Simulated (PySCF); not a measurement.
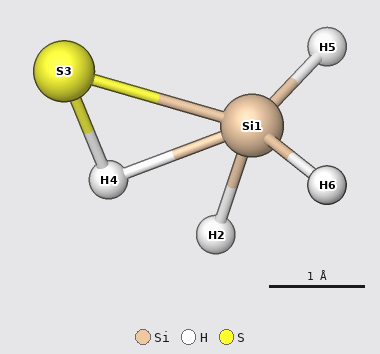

*The starting structure (ball-and-stick view, seen at a tilt; atoms are numbered from 1 in the order of the input).*

Bond lengths as drawn: H–S 1.49 Å, H–Si 1.47 to 1.67 Å and S–Si 2.10 Å.

Geometry relaxation of SiH₄S

- system: SiH₄S
- method: RKS PBE0-D4/def2-TZVP, density fitting (PySCF 2.14.0)

The geometry is a transition state displaced along its imaginary mode. The reaction was set up to form H2–H4 and to break Si1–H2 and S3–H4 (atoms counted from 1 in the order of the input); sticks are drawn by distance alone.

Input:
```python
import json, numpy as np
from pyscf import gto, scf, dft, mp, cc
EV, BOHR = 27.211386245988, 0.529177210903
mol = gto.M(atom="""
Si 0.016048 0.310922 0.294249
H -0.973585 -0.008553 -0.747753
S 1.290478 -1.289137 -0.184918
H 0.002170 -0.919236 -0.831385
H -0.770851 0.233812 1.531670
H 0.435841 1.672292 -0.061862
""", basis="def2-tzvp", charge=0, spin=0, max_memory=7225, verbose=0)
def mean_field(mol, dm=None):
    mf = dft.RKS(mol, xc="pbe0").density_fit()
    mf.conv_tol = 1e-9; mf.grids.level = 4
    mf.kernel(dm0=dm)
    if not mf.converged: mf = mf.newton().run(mf.mo_coeff, mf.mo_occ)
    assert mf.converged
    return mf
def d4(mol):
    from pyscf.dispersion.dftd4 import DFTD4Dispersion
    real = gto.M(atom=[(mol.atom_pure_symbol(i), mol.atom_coord(i)) for i in range(6)], unit='B', charge=mol.charge, spin=None, basis='def2-svp', verbose=0)
    r = DFTD4Dispersion(real, xc="pbe0", atm=True).get_dispersion(grad=True); return r["energy"], r["gradient"]
def energy_and_gradient(mol, dm=None):
    mf = mean_field(mol, dm); e, g = d4(mol)
    return mf, (mf.e_tot + e) * EV, (mf.nuc_grad_method().kernel()[:6] + g) * EV / BOHR
out = {}
# rational-function steps on a BFGS-updated Hessian; the first Hessian (eV/A^2) comes from GFN2-xTB
H = np.load("h0.npy"); x = mol.atom_coords(unit="A").ravel(); dm = old = None; trust = 0.2; steps = []
for it in range(90):
    mol.set_geom_(x.reshape(-1, 3), unit="A"); mf, e, g = energy_and_gradient(mol, dm); g = g.ravel(); dm = mf.make_rdm1()
    print(f"relax step {it + 1}: E = {e:.6f} eV, largest force component {abs(g).max():.4f} eV/A", flush=True); steps.append([e, x.reshape(-1, 3).tolist(), (-g).reshape(-1, 3).tolist()])
    if abs(g).max() < 0.008: out['converged'] = True; break
    if old is not None:
        s, z = x - old[0], g - old[1]
        if s @ z > 1e-8: H = H + np.outer(z, z) / (s @ z) - np.outer(H @ s, H @ s) / (s @ H @ s)
        trust = max(0.03, trust / 2) if e > old[2] + 1e-4 else min(0.35, trust * 1.3)
    w, V = np.linalg.eigh(H); w = np.maximum(abs(w), 0.08); f = V.T @ g; M = np.diag(np.append(w, 0.0)); M[-1, :-1] = M[:-1, -1] = f
    dx = V @ (-f / (w - np.linalg.eigvalsh(M)[0])); big = np.linalg.norm(dx.reshape(-1, 3), axis=1).max(); dx *= min(1, trust / big)
    old = (x, g, e); x = x + dx
out.update(energy=e, forces=steps[-1][2], positions=steps[-1][1], steps=steps)
out['s2'] = mf.spin_square()[0]; out['nelec'] = mol.nelec
print(f"Total energy {out['energy']:.6f} eV, <S^2> {out['s2']:.4f}")
json.dump(out, open("out.json", "w"), default=float)
```

Command:
```bash
OMP_NUM_THREADS=4 python run.py
```

The program's output:
```
relax step 1: E = -18770.655035 eV, largest force component 2.0364 eV/A
relax step 2: E = -18771.164988 eV, largest force component 1.7204 eV/A
relax step 3: E = -18771.746158 eV, largest force component 0.9290 eV/A
relax step 4: E = -18772.037950 eV, largest force component 0.5599 eV/A
relax step 5: E = -18771.830316 eV, largest force component 2.2024 eV/A
relax step 6: E = -18772.078970 eV, largest force component 0.7306 eV/A
relax step 7: E = -18772.045715 eV, largest force component 0.8880 eV/A
relax step 8: E = -18772.124776 eV, largest force component 0.1121 eV/A
relax step 9: E = -18772.126536 eV, largest force component 0.0632 eV/A
relax step 10: E = -18772.125908 eV, largest force component 0.1617 eV/A
relax step 11: E = -18772.123972 eV, largest force component 0.2861 eV/A
relax step 12: E = -18772.126434 eV, largest force component 0.0777 eV/A
relax step 13: E = -18772.127151 eV, largest force component 0.0511 eV/A
relax step 14: E = -18772.127272 eV, largest force component 0.0062 eV/A
```

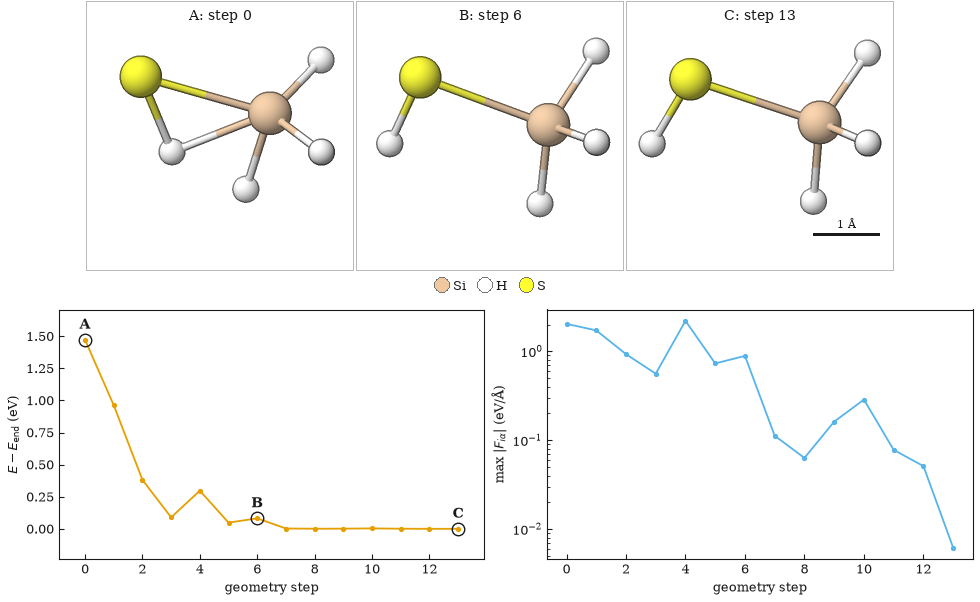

*Frames of the relaxation (ball-and-stick view, seen at a tilt) above the curves, on which the letters mark them (the first geometry is step 0 here and step 1 in the log).*

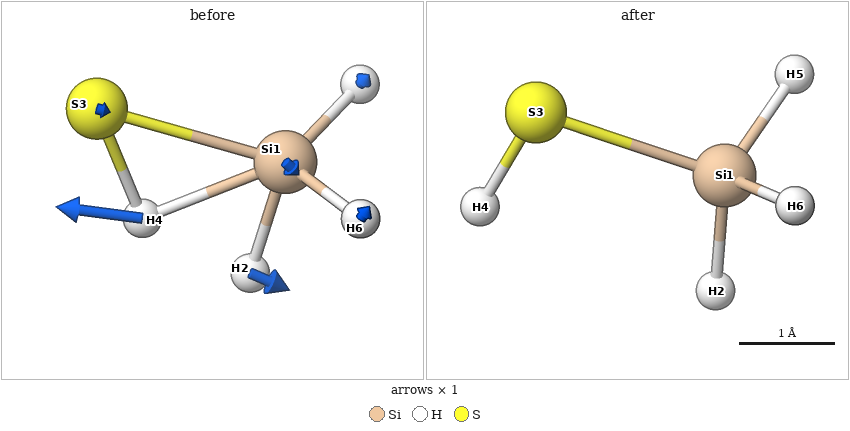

*Before (left) and after (right) the relaxation, at one scale (ball-and-stick view, seen at a tilt). The blue arrows give the displacements, at true length.*

Over 13 geometry steps the energy falls by 1.472 eV. The largest force component goes from 2 to 0.0062 eV/Å. H4 moves most after the best rigid fit: 0.93 Å. By element the largest moves are H 0.93 Å, Si 0.23 Å, S 0.16 Å. Distances before and after: Si1–H4 1.667 → 2.604 Å, S3–H4 1.488 → 1.341 Å, Si1–S3 2.101 → 2.146 Å, Si1–H2 1.472 → 1.484 Å. Bonds break: Si1–H4 (1.67 → 2.60 Å). Among the angles that change: Si1–S3–H4 52.0° → 93.8°, H2–Si1–S3 94.7° → 108.6°, S3–Si1–H5 118.5° → 110.1°. (Atoms are counted from 1 in the order of the input.)

```
Total energy -18772.127272 eV, <S^2> 0.0000
```

Trajectory as extended XYZ (Å, eV, eV/Å), 14 frames, from step=1 to step=14:
```
6
Properties=species:S:1:pos:R:3:forces:R:3 step=1 energy=-18770.65503
Si    0.0160    0.3109    0.2942    0.0176   0.7489   0.6879
H    -0.9736   -0.0086   -0.7478   -1.1228   0.4940  -0.3990
S     1.2905   -1.2891   -0.1849   -0.9490   0.4450  -0.3219
H     0.0022   -0.9192   -0.8314    1.6858  -2.0364  -0.5611
H    -0.7709    0.2338    1.5317    0.0906   0.0647   0.4157
H     0.4358    1.6723   -0.0619    0.2778   0.2838   0.1783
6
Properties=species:S:1:pos:R:3:forces:R:3 step=2 energy=-18771.16499
Si   -0.0447    0.3642    0.2962    0.2486   0.3154   0.4721
H    -0.9939    0.0288   -0.7290   -1.3312   0.4828  -0.5678
S     1.2222   -1.2656   -0.2157    1.3960   0.0607   1.1170
H     0.1217   -1.0724   -0.8791   -0.6660  -1.3378  -1.7204
H    -0.7642    0.2434    1.5713    0.1270   0.1823   0.4104
H     0.4590    1.7016   -0.0437    0.2255   0.2966   0.2887
6
Properties=species:S:1:pos:R:3:forces:R:3 step=3 energy=-18771.74616
Si   -0.1037    0.3973    0.2810    0.1945   0.0132   0.1601
H    -1.0854    0.0758   -0.7543   -0.6412   0.3617  -0.1586
S     1.2577   -1.2009   -0.1307   -0.5717   0.1750  -0.2770
H     0.2101   -1.2832   -1.0029    0.9290  -0.8299  -0.0452
H    -0.7503    0.2779    1.6090    0.0926   0.1967   0.0971
H     0.4716    1.7332   -0.0022   -0.0032   0.0833   0.2236
6
Properties=species:S:1:pos:R:3:forces:R:3 step=4 energy=-18772.03795
Si   -0.1433    0.3975    0.2510   -0.1229   0.5172   0.3769
H    -1.3014    0.2785   -0.7331    0.4933   0.1468   0.5034
S     1.2005   -1.2216   -0.1936   -0.5155   0.1770  -0.2314
H     0.3061   -1.5337   -1.1575    0.3813  -0.2585   0.0558
H    -0.6182    0.3399    1.6911    0.0409  -0.1031  -0.5599
H     0.5564    1.7396    0.1420   -0.2772  -0.4793  -0.1448
6
Properties=species:S:1:pos:R:3:forces:R:3 step=5 energy=-18771.83032
Si   -0.1790    0.4541    0.2756    0.3922  -0.5038  -0.1618
H    -1.2189    0.2319   -0.7147   -0.4896   0.0227  -0.3494
S     1.2604   -1.1302   -0.0653   -1.5314  -0.9208  -2.0020
H     0.4820   -1.7292   -1.2017    1.4635   1.1991   2.2024
H    -0.7551    0.3918    1.6217   -0.0634  -0.0723   0.3475
H     0.4104    1.7822    0.0845    0.2287   0.2751  -0.0368
6
Properties=species:S:1:pos:R:3:forces:R:3 step=6 energy=-18772.07897
Si   -0.1183    0.4367    0.3059   -0.2829  -0.5684  -0.7306
H    -1.2460    0.3309   -0.6456   -0.1150   0.0189  -0.0687
S     1.1839   -1.2131   -0.1990   -0.2535   0.1022  -0.1007
H     0.3689   -1.6318   -1.1997    0.2384   0.1384   0.3069
H    -0.6842    0.3349    1.6472    0.0431  -0.0401   0.5114
H     0.4956    1.7431    0.0912    0.3699   0.3491   0.0818
6
Properties=species:S:1:pos:R:3:forces:R:3 step=7 energy=-18772.04572
Si   -0.1992    0.4138    0.2240    0.7648   0.3495   0.8880
H    -1.3281    0.3020   -0.7350    0.0566   0.0351   0.0749
S     1.2177   -1.1801   -0.1431   -0.2866   0.3657   0.1146
H     0.3994   -1.5641   -1.1164   -0.0197  -0.4090  -0.3871
H    -0.6439    0.3005    1.6737   -0.0348   0.0957  -0.6359
H     0.5541    1.7291    0.0969   -0.4802  -0.4371  -0.0546
6
Properties=species:S:1:pos:R:3:forces:R:3 step=8 energy=-18772.12478
Si   -0.1469    0.4264    0.2747   -0.1121   0.0210  -0.0587
H    -1.3031    0.3587   -0.6629    0.0796   0.0271   0.0855
S     1.1672   -1.2041   -0.2042   -0.0449   0.0560   0.0163
H     0.3704   -1.6290   -1.1967    0.0358  -0.0305  -0.0009
H    -0.6358    0.3175    1.6760    0.0508  -0.0014  -0.0624
H     0.5482    1.7318    0.1130   -0.0092  -0.0721   0.0202
6
Properties=species:S:1:pos:R:3:forces:R:3 step=9 energy=-18772.12654
Si   -0.1502    0.4293    0.2757    0.0632   0.0068   0.0014
H    -1.3045    0.3822   -0.6494   -0.0577   0.0188  -0.0277
S     1.1506   -1.2089   -0.2151    0.0047   0.0497   0.0514
H     0.3652   -1.6387   -1.2124   -0.0133  -0.0126  -0.0220
H    -0.6253    0.3144    1.6779    0.0202  -0.0056  -0.0137
H     0.5644    1.7247    0.1231   -0.0170  -0.0570   0.0106
6
Properties=species:S:1:pos:R:3:forces:R:3 step=10 energy=-18772.12591
Si   -0.1523    0.4331    0.2701   -0.1297  -0.1617   0.0910
H    -1.3351    0.3884   -0.6265    0.0248  -0.0121   0.0139
S     1.1603   -1.1891   -0.2259   -0.0140  -0.0313  -0.0501
H     0.3685   -1.6514   -1.2071    0.0219   0.0160   0.0286
H    -0.5900    0.3054    1.6873    0.0177   0.0339  -0.0787
H     0.5495    1.7188    0.1014    0.0793   0.1553  -0.0048
6
Properties=species:S:1:pos:R:3:forces:R:3 step=11 energy=-18772.12397
Si   -0.1572    0.4268    0.2742    0.0533   0.1706  -0.2861
H    -1.3158    0.4251   -0.6629    0.1082  -0.0193   0.0582
S     1.1370   -1.2167   -0.1900   -0.0391  -0.0782  -0.0838
H     0.3819   -1.6410   -1.2180    0.0429   0.0215   0.0561
H    -0.6426    0.3070    1.6573   -0.0759  -0.0075   0.2319
H     0.5980    1.7054    0.1387   -0.0893  -0.0871   0.0237
6
Properties=species:S:1:pos:R:3:forces:R:3 step=12 energy=-18772.12643
Si   -0.1497    0.4280    0.2736    0.0560   0.0571   0.0438
H    -1.3082    0.3868   -0.6474   -0.0450   0.0156  -0.0224
S     1.1465   -1.2119   -0.2185    0.0310   0.0492   0.0715
H     0.3629   -1.6418   -1.2157   -0.0353  -0.0177  -0.0440
H    -0.6182    0.3205    1.6798    0.0158  -0.0264  -0.0363
H     0.5678    1.7240    0.1275   -0.0225  -0.0777  -0.0126
6
Properties=species:S:1:pos:R:3:forces:R:3 step=13 energy=-18772.12715
Si   -0.1524    0.4312    0.2716   -0.0217  -0.0511   0.0229
H    -1.3211    0.3902   -0.6402   -0.0064  -0.0032  -0.0057
S     1.1539   -1.2004   -0.2145   -0.0106  -0.0057  -0.0154
H     0.3699   -1.6451   -1.2087    0.0106   0.0016   0.0082
H    -0.6096    0.3119    1.6792    0.0054   0.0124  -0.0131
H     0.5612    1.7193    0.1117    0.0227   0.0461   0.0031
6
Properties=species:S:1:pos:R:3:forces:R:3 step=14 energy=-18772.12727
Si   -0.1518    0.4303    0.2722   -0.0062   0.0040  -0.0031
H    -1.3190    0.3949   -0.6432    0.0057   0.0000   0.0037
S     1.1486   -1.2057   -0.2139    0.0042  -0.0023   0.0028
H     0.3686   -1.6450   -1.2127   -0.0027   0.0006  -0.0027
H    -0.6126    0.3149    1.6782    0.0004  -0.0007   0.0000
H     0.5684    1.7188    0.1183   -0.0015  -0.0015  -0.0008
```

Results in brief:

| quantity | value |
| --- | --- |
| outcome | converged |
| total energy | −18772.1273 eV |
| largest force (length of the vector) at the end | 0.008 eV/Å |
| hardware | 4 threads of Oxide Virtual Turin-like, 27 GiB of memory available, shared host |
| wall time | 43 s (CPU time 2.5 min) |
| peak memory | 0.96 GiB |
